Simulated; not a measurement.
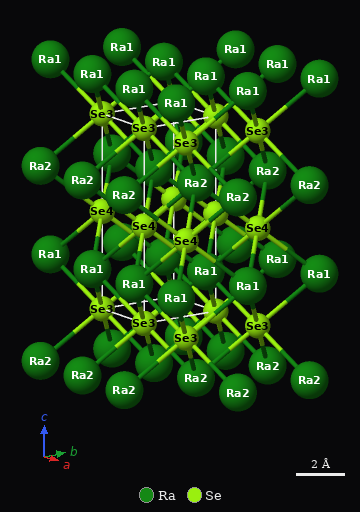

Starting structure of solid RaSe (built on the antiNiAs type) (coarse preliminary run). The picture is a ball-and-stick view of the cell of the calculation, repeated 2 × 1 × 1 with one cell outlined, seen slightly off an axis.

Case: volume 41.272 Å^3/atom.

All numbers below come from DFT PBEsol, scalar-relativistic, plane waves, PAW.

Input file:
```yaml
crystal:
  lattice:
    - [4.8080349608, 0.0, 0.0]
    - [-2.4040174804, 4.1638804183, 0.0]
    - [0.0, 0.0, 8.2461924447]
  atoms:
    - { symbol: Ra, position: [0.3333333333, 0.6666666667, 0.25] }
    - { symbol: Ra, position: [0.6666666667, 0.3333333333, 0.75] }
    - { symbol: Se, position: [0.0, 0.0, 0.0] }
    - { symbol: Se, position: [0.0, 0.0, 0.5] }
basis:
  ecutwfc: 600
  ecutrho_ratio: 5
kpoints:
  mp_grid: { grid: [4, 4, 4] }
hamiltonian:
  xc: pbesol
scf:
  occupations: { method: gaussian, width: 0.05 }
output:
  forces: true
  stress: true
  eigenvalues: true
relax:
  f_tol: 0.04
  max_steps: 40
  cell: { stress_tol: 0.4, fix: [volume] }
```

Launched with:
```bash
dft run input.yaml --threads 4 --pin off --max-ram 4096MiB --backend cpu --events-out ev --progress --plain --runs-dir out
```

Q: What does the optimiser find from here?

A: The atoms keep their places relative to the cell (all moves are under 0.005 Å). The drawn cell changes at constant volume: a = b 4.808 → 4.780 Å (−0.6 %), c 8.246 → 8.343 Å (+1.2 %). The space group stays P6_3/mmc (No. 194). The energy falls by 4.2 meV per cell of the calculation in 1 accepted move (2 points after the start). All forces vanish by symmetry, so only the cell relaxes. Pressure: −2.59 GPa at the start and −2.64 GPa at the end. The SCF was repeated once at an unchanged geometry on a basis and grid sized afresh for the cell, which shifted the energy by less than 0.05 meV per cell of the calculation at most. Cost: 8.9 s on 4 threads of Arm Neoverse V2, with other jobs on the host, peak memory 0.95 GiB.

The structure at the end:

```
CELL_PARAMETERS angstrom
4.78004 0.00000 0.00000
-2.39002 4.13964 0.00000
0.00000 0.00000 8.34305
ATOMIC_POSITIONS crystal
Ra 0.33333 0.66667 0.25000
Ra 0.66667 0.33333 0.75000
Se 0.00000 0.00000 0.00000
Se 0.00000 0.00000 0.50000
```

The end point in the same view:

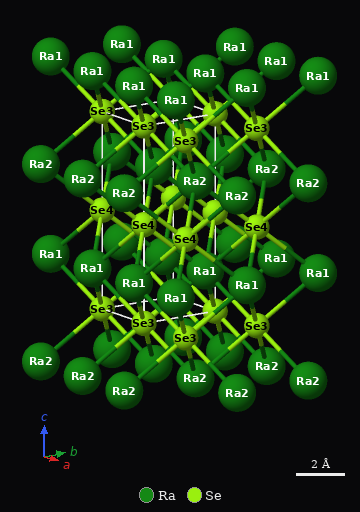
